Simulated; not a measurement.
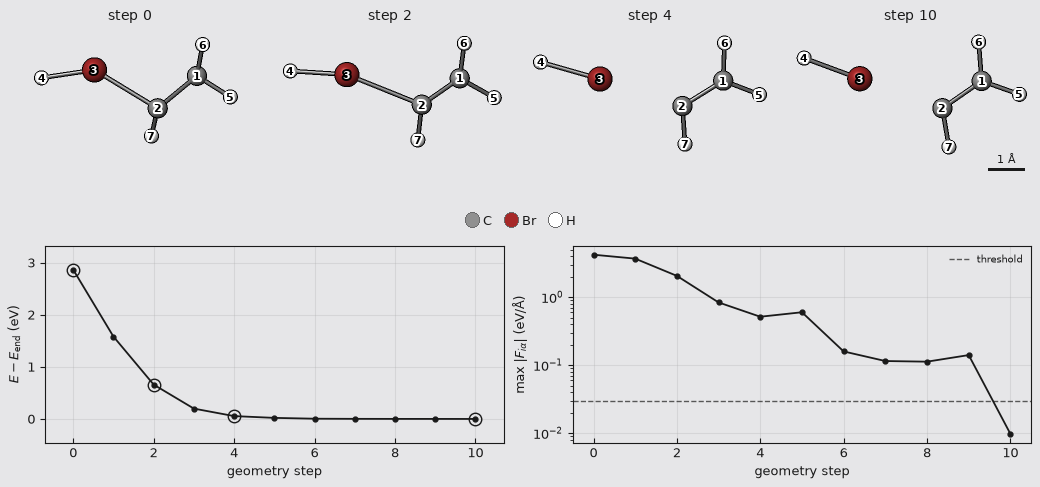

Frames of a relaxation of C2H4Br (charge −1), marked on the history of the run. Style: ball-and-stick. Shown at a tilt.

It is one of the separated reactants of a reaction.

Theory: RKS PBE-D4/def2-SVPD. (force threshold 0.03 eV/Å; at most 250 steps)

**Describe the path.**

After 10 geometry steps the energy has fallen by 2.866 eV. Largest force component: 4.2 eV/Å at the start, 0.0098 eV/Å at the end. The atom that moves furthest after the best rigid fit is H4 (0.77 Å). Largest moves by element: H 0.77 Å, C 0.50 Å, Br 0.48 Å. Among the contacts that change: C1–Br3 2.868 → 3.399 Å, C2–Br3 2.087 → 2.446 Å, C1–C2 1.516 → 1.348 Å, Br3–H4 1.510 → 1.655 Å. Among the angles between lasting bonds that change: C2–C1–H5 106.5° → 124.8°, C1–C2–H7 106.6° → 116.3°, C2–C1–H6 111.8° → 121.3°. From step 0 to 2: H4 moves most (0.39 Å), energy −2.207 eV. From step 2 to 4: H4 moves most (0.40 Å), energy −0.605 eV. From step 4 to 10: H atoms move most (0.22 Å), energy −0.055 eV.

| step | E − E(0), eV | largest force component, eV/Å |
| --- | --- | --- |
| 0 | 0.0000 | 4.2126 |
| 1 | -1.2843 | 3.6887 |
| 2 | -2.2067 | 2.0570 |
| 3 | -2.6676 | 0.8367 |
| 4 | -2.8115 | 0.5155 |
| 5 | -2.8458 | 0.6000 |
| 6 | -2.8618 | 0.1591 |
| 7 | -2.8644 | 0.1150 |
| 8 | -2.8654 | 0.1125 |
| 9 | -2.8658 | 0.1406 |
| 10 | -2.8663 | 0.0098 |

The run behind this (7 atoms in its input) took 21 s of wall time on 2 threads of Arm Neoverse V1. Command: `dft run in.yaml --threads 2 --pin off --events-out ev --progress --plain --max-ram 4352MiB`. The host was shared with other jobs. The program was a development build.
